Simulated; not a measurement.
# Band gap of ZrSe2 (2H monolayer) from density functionals to GW, part 2 of 2

Aim: the gap of ZrSe2 (2H monolayer) at several levels of theory on one structure, with the time that each takes.

Density functionals, hybrids and G0W0, plane waves, PAW. Known limits of the many-body steps: finite bands, screening cutoff and k mesh; no spin-orbit coupling in G0W0; screening cutoff under 40 eV in some runs; crude mesh.

So far. Step 5 (PBE0 on the 6×6×1 mesh): Over mesh and listed points the gap is 2.219 eV, from k = (0.100, 0.100, 0.000) to k = (0.400, 0.000, 0.000). The least direct gap found is 2.645 eV, at k = (0.167, 0.167, 0.000). On the 6×6×1 mesh alone the same run gives 2.330 eV, so that mesh misses an edge of PBE0: 2.330 − 2.219 = +0.111 eV. PBE0 against HSE06: 2.219 − 1.534 = +0.685 eV, with the same mesh, files and cutoff, and both edges at the same k points.

In doubt: masses and optical values from hybrid runs of this build are listed as unsure (step 7), which bears on the screening that GW takes from such a start.

### Step 7. G0W0@HSE06, 6×6×1 mesh, 320 empty bands, screening to 54 eV, PAW set soft_1 files

This step: G0W0 on HSE06, plane waves, PAW; PAW set soft_1.

The input, input.yaml:

```yaml
crystal:
  lattice:
    - [3.706453634, 0.0, 0.0]
    - [-1.853226817, 3.209883005, 0.0]
    - [0.0, 0.0, 29.9]
  atoms:
    - { symbol: Zr, position: [0.3333333333, 0.6666666667, 0.5] }
    - { symbol: Se, position: [0.6666666667, 0.3333333333, 0.5564375631] }
    - { symbol: Se, position: [0.6666666667, 0.3333333333, 0.4435624369] }
  periodic: [true, true, false]
kpoints:
  mp_grid: { grid: [6, 6, 1] }
hamiltonian:
  xc: hse06
  pseudopotentials: { kind: paw, paw: { folder: soft_1 } }
scf:
  occupations: { method: fixed }
gw:
  n_empty_bands: 320
  ecut_chi: 54.0
  qp_bands: [v2, c2]
  qp_kpoints: band_edges
  screening: { model: contour_deformation }
```

Run with:

```sh
> dft run input.yaml --threads 4 --pin off --max-ram 17510MiB --backend cpu --events-out ev --progress --plain --runs-dir out
```

Numbers of over 12 decimals in the logs are rounded to 6 here.

The program printed:

```text
[...]
Crystal: 3 atoms, lattice volume = 355.729 Å³
Basis set: ecut = 420 eV, 6999 PW (Γ)
Bands: 27, of which v1, the nominal top of the filled ones, is band 22 counted from 1 (21 counted from 0)
Symmetry: 12 space group operations
[...]
k-points: 7 of 36 (time reversal used)
[...]
1    23     -4.5048    -9.3830    -4.2049   -14.1283  0.7481    -3.9541    -3.9645  root
     1    24     -2.6822   -10.7879    -3.6780   -15.1976  0.7706    -1.9347    -1.9505  root
[...]
6    21     -8.6129   -16.9634     2.1998   -14.6159  0.7276    -8.7615    -8.7606  root
     6    22     -7.6393   -17.6495     1.8804   -15.6760  0.7423    -7.7326    -7.7324  root
     6    23     -4.6239    -9.4942    -4.2163   -14.2698  0.7487    -4.0535    -4.0647  root
     6    24     -3.1102    -9.3229    -5.1816   -14.9489  0.7014    -2.6482    -2.6658  root
[key lines of the parts left out:]
Free energy (F): -15131.228711 eV
Fermi energy:    -7.044504 eV
```

The job ended after 5 min (4 threads of Arm Neoverse V2, shared host; peak memory 8.7 GiB).

This step gave:

```yaml
bands_summed: 342
plane_waves_in_the_screening_matrix: 311
g0w0_gap_over_the_corrected_points: 2.269 eV
k_of_the_valence_top: 0.1667, 0.1667, 0
k_of_the_conduction_bottom: 0, -0.5, 0
starting_gap_on_the_mesh: 1.642 eV
z_at_the_valence_top: 0.7579
z_at_the_conduction_bottom: 0.7662
least_direct_g0w0_gap_over_the_corrected_points: 2.593 eV
```

Over all 7 irreducible mesh points the G0W0 gap is 2.269 eV, from k = (0.167, 0.167, 0.000) to k = (0.000, -0.500, 0.000). The HSE06 gap of this run on the mesh is 1.642 eV. The two states that bound the G0W0 gap lie that far apart at the start, so the correction of the gap is 2.269 − 1.642 = +0.627 eV. G0W0@HSE06 against G0W0@PBE with 342 bands (a further run, in the table below): 2.269 − 1.854 = +0.415 eV, with the same mesh, files and cutoffs, and both edges at the same k points.

### Step 8. All levels together

Each gap is the least one over the points named; times are wall times on shared hosts, not benchmarks. A G0W0 time includes the run's own self-consistent start. Runs with listed points see these and the mesh alone, so an edge that moves elsewhere is missed. Rows marked * are further runs, not shown as steps, whose inputs differ from the G0W0 step on the same start in the columns given; solver thresholds can differ too.

```tsv
level	mesh	files, cutoff	bands summed, screening	points	gap (eV)	valence top	conduction bottom	least direct gap (eV)	time
PBE	6×6×1	soft_1 PAW, 420 eV	-	mesh and path	0.796	(0.100, 0.100, 0.000)	(0.400, 0.000, 0.000)	1.096	3.9 s
PBE+SOC	9×9×1	soft_1 PAW, 420 eV	-	mesh and path	0.746	(0.111, 0.111, 0.000)	(0.400, 0.000, 0.000)	1.027	34 s
HSE06	6×6×1	soft_1 PAW, 420 eV	-	mesh and listed points	1.534	(0.100, 0.100, 0.000)	(0.400, 0.000, 0.000)	1.933	84 s
PBE0	6×6×1	soft_1 PAW, 420 eV	-	mesh and listed points	2.219	(0.100, 0.100, 0.000)	(0.400, 0.000, 0.000)	2.645	83 s
G0W0@PBE*	6×6×1	soft_1 PAW, 420 eV	135, 27 eV	all 7 irreducible mesh points	1.818	Γ	(0.000, -0.500, 0.000)	2.114	25 s
G0W0@PBE*	6×6×1	soft_1 PAW, 420 eV	342, 54 eV	all 7 irreducible mesh points	1.854	(0.167, 0.167, 0.000)	(0.000, -0.500, 0.000)	2.146	2 min
G0W0@PBE	6×6×1	soft_1 PAW, 420 eV	711, 90 eV	all 7 irreducible mesh points	1.935	(0.167, 0.167, 0.000)	(0.000, -0.500, 0.000)	2.230	11 min
G0W0@PBE*	9×9×1	soft_1 PAW, 420 eV	342, 54 eV	all 12 irreducible mesh points	1.825	(0.111, 0.111, 0.000)	(0.000, 0.444, 0.000)	2.185	7.1 min
G0W0@PBE*	3×3×1	soft_1 PAW, 420 eV	342, 54 eV	all 3 irreducible mesh points	1.787	Γ	(0.000, 0.333, 0.000)	1.978	29 s
G0W0@HSE06	6×6×1	soft_1 PAW, 420 eV	342, 54 eV	all 7 irreducible mesh points	2.269	(0.167, 0.167, 0.000)	(0.000, -0.500, 0.000)	2.593	5 min
```

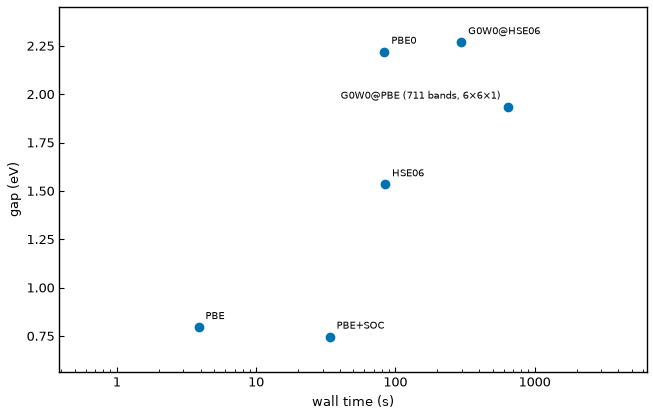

Gap against wall time for the runs shown as steps.

### Step 9. Outcome

```
PBE, over mesh and path                                         : 0.796 eV
PBE+SOC, over mesh and path                                     : 0.746 eV
HSE06, over mesh and listed points                              : 1.534 eV
PBE0, over mesh and listed points                               : 2.219 eV
G0W0@PBE (711 bands, 6×6×1), over all 7 irreducible mesh points : 1.935 eV
G0W0@HSE06, over all 7 irreducible mesh points                  : 2.269 eV
known limits                                                    : finite bands, screening cutoff and k mesh; no spin-orbit coupling in G0W0; screening cutoff under 40 eV in some runs; crude mesh
```

The rows run from 0.746 eV (PBE+SOC) to 2.269 eV (G0W0@HSE06). They differ in mesh, bands and screening cutoff of G0W0 and the points over which the gap was sought as well as in level, so only pairs that share these are like for like. HSE06 against PBE: 1.534 − 0.796 = +0.738 eV, with the same mesh, files and cutoff, and both edges at the same k points. PBE0 against HSE06: 2.219 − 1.534 = +0.685 eV, with the same mesh, files and cutoff, and both edges at the same k points. G0W0@HSE06 against G0W0@PBE with 342 bands: 2.269 − 1.854 = +0.415 eV, with the same mesh, files and cutoffs, and both edges at the same k points. G0W0@PBE (711 bands, 6×6×1) moves the gap of its own start on the mesh by 1.935 − 0.909 = +1.026 eV, with other states at the edges (they lie 0.921 eV apart at the start). Over mesh and path, PBE puts the valence top at k = (0.100, 0.100, 0.000) and conduction bottom at k = (0.400, 0.000, 0.000), where no G0W0 correction was computed. The G0W0 gap over the whole zone is therefore not known from this run; at its settings it can only be equal to or under the 1.935 eV found, and no correction is carried over from another point. For the start itself the gap is 0.796 eV over mesh and path and 0.909 eV on the mesh of the G0W0 run. G0W0@HSE06 moves the gap of its own start on the mesh by 2.269 − 1.642 = +0.627 eV, between the same two levels. Over mesh and listed points, HSE06 puts the valence top at k = (0.100, 0.100, 0.000) and conduction bottom at k = (0.400, 0.000, 0.000), where no G0W0 correction was computed. The G0W0 gap over the whole zone is therefore not known from this run; at its settings it can only be equal to or under the 2.269 eV found, and no correction is carried over from another point. For the start itself the gap is 1.534 eV over mesh and listed points and 1.642 eV on the mesh of the G0W0 run. What spin-orbit coupling does to the G0W0 levels was not computed, so no sum with the G0W0 gap is formed. For G0W0@PBE: from 135 bands and 27 eV to 711 bands and 90 eV the gap moves by 1.935 − 1.818 = +0.117 eV (rung by rung 1.818, 1.854, 1.935 eV); bands and screening cutoff rise together, so their parts are not told apart. The states that bound the gap change along the series, so no limit is drawn and it is not known. The other G0W0 rows are shown at one basis each (342 bands), so their distance from the limit is not known here. With the 9×9×1 mesh in place of the 6×6×1 mesh and all else as in the G0W0@PBE row with 342 bands, the gap differs by 1.825 − 1.854 = −0.029 eV, and that of the start by 0.824 − 0.909 = −0.085 eV; an edge lies at another k point, so this need not be the shift of one pair of states. With the 3×3×1 mesh in place of the 6×6×1 mesh and all else as in the G0W0@PBE row with 342 bands, the gap differs by 1.787 − 1.854 = −0.067 eV, and that of the start by 1.145 − 0.909 = +0.236 eV; an edge lies at another k point, so this need not be the shift of one pair of states. The G0W0 runs are scalar-relativistic. G0W0 is shown with one set of atomic data (soft_1 PAW), so the error from the files is not known here. A screening cutoff under 40 eV is crude: G0W0@PBE with 135 bands at 27 eV. The 3×3×1 mesh is crude for this cell: the images of its supercell lie only 11 Å apart. Failed or unusable runs of this series, left out of the table: G0W0@PBE (6×6×1 mesh, soft_1 PAW files, 420 eV, 1267 empty bands) reached its time limit after 25 min.

[Paths, hosts, dates, memory and timing lines, banners, echoed tables and standing remarks are left out of the program output.]

[Logs are printed without paths, hosts, clocks, repeated set-up lines and the standing remarks that a program may print on its own settings, such as how far it seeks lower states.]

[Runs of the session that timed out or met a known fault of the program may be left out.]

[Cells called generated may have been cut or substituted from an entry of the Crystallography Open Database or the Materials Project.]

[Hosts, paths, dates, database ids (printed as entryN), source tags and the programs' standing remarks are cut or masked in the printed files.]
